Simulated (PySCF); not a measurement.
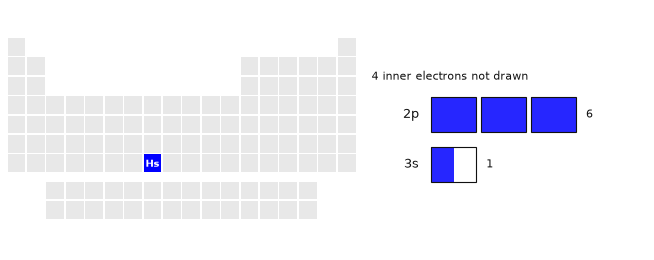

**Figure 1.** Left, the place of hassium in the periodic table; right, the outer shells of the nominal configuration: a box for each of the 2l + 1 orbitals, shaded by the share of the shell that is filled, with the electron count at the right.

# Hs⁹⁷⁺: atomic calculation

- system: Hs⁹⁷⁺, configuration 1s2 2s2 2p6 3s1, multiplicity 2.
- method: unrestricted PBE0, even-tempered 18s15p5d4f4g, spin-free X2C-1e, Gaussian nucleus (PySCF)

**Summary**

```
             quantity                                                                 value
              outcome                                                             converged
         total energy                                                   −27341.0457 hartree
                 ⟨S²⟩                                                                 0.750
static polarisability                                                        0.000105 bohr³
  C₆ of the like pair                                               7.75×10⁻⁷ hartree bohr⁶
       SCF iterations                                                                     3
             hardware  1 thread of Arm Neoverse N1, 77 GiB of memory available, shared host
            wall time                                                                  45 s
```

**Remarks**

Radii and densities are those of the two-component orbitals, without the picture-change correction, so the innermost s shells come out slightly too small (about 1 % for 1s near Z = 40, more for heavier atoms).

**Input**
```python
from pyscf import gto, scf, dft, mp, cc
mol = gto.M(atom="Hs 0 0 0", charge=97, spin=1, symmetry="D2h",
            basis=gto.etbs([(0, 18, 42, 2.2), (1, 15, 55, 2.2), (2, 5, 200, 2.4), (3, 4, 290, 2.4), (4, 4, 440, 2.4)]),
            nucmod="G")
mf = dft.UKS(mol, xc="PBE0").sfx2c1e()
mf.irrep_nelec = {'Ag': (3, 2), 'B1u': (1, 1), 'B2u': (1, 1), 'B3u': (1, 1)}
mf.kernel()
```

The script is an equivalent of what the driver set up; the driver started from orbitals of its own, so the log can be shorter than this script's would be, and it computed the properties (radii, ⟨L²⟩, response) afterwards. It held the occupations shell by shell, which the script's counts by irreducible representation don't always enforce.

Launched within a batch (the task file carries these settings):
```bash
OMP_NUM_THREADS=1 python <driver script> TASK.json OUT
```

**Log (extracts)**
```
damping factor = 0
level_shift factor = 0
DIIS = <class 'pyscf.scf.diis.CDIIS'>
diis_start_cycle = 1
diis_space = 10
diis_damp = 0
SCF conv_tol = 1e-09
SCF conv_tol_grad = None
number electrons alpha = 6  beta = 5
XC functionals = PBE0
    C. Adamo and V. Barone.,  J. Chem. Phys. 110, 6158 (1999)
    M. Ernzerhof and G. E. Scuseria.,  J. Chem. Phys. 110, 5029 (1999)
cycle= 1 E= -27341.0457123961  delta_E= -0.0246  |g|= 0.0637  |ddm|= 0.0058
cycle= 2 E= -27341.0457128353  delta_E= -4.39e-07  |g|= 0.000902  |ddm|= 4.26e-05
cycle= 3 E= -27341.0457128355  delta_E= -2.07e-10  |g|= 1.66e-05  |ddm|= 1.15e-06
converged SCF energy = -27341.0457128355  <S^2> = 0.75000028  2S+1 = 2.0000003
```

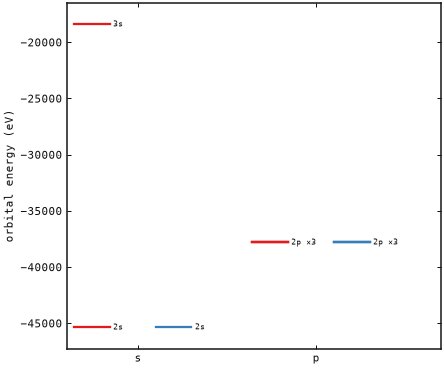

**Figure 2.** Orbital energies of the mean field, from the top down to −45.38 keV, by angular momentum, α spin at the left of each column and β at the right; ×n counts the orbitals under one label. The highest filled orbital is 3s α at −18.41 keV, the lowest empty one s β at −18.33 keV.

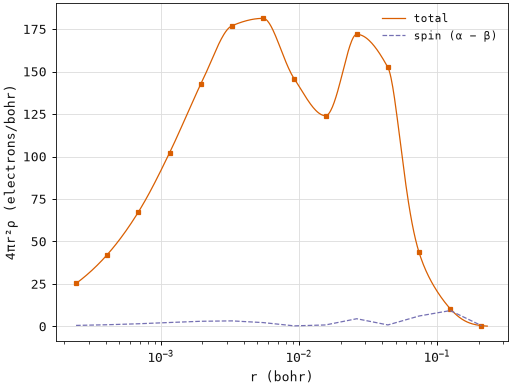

**Figure 3.** Spherically averaged radial density 4πr²ρ of the mean field and its spin part; markers are the stored points, which are sparse, and the line is a monotone interpolation between them. The largest stored value is 181 electrons/bohr at r = 0.0055 bohr. Root-mean-square radii of the shells: 1s 0.0116, 2p 0.0464, 2s 0.0469, 3s 0.115 bohr.
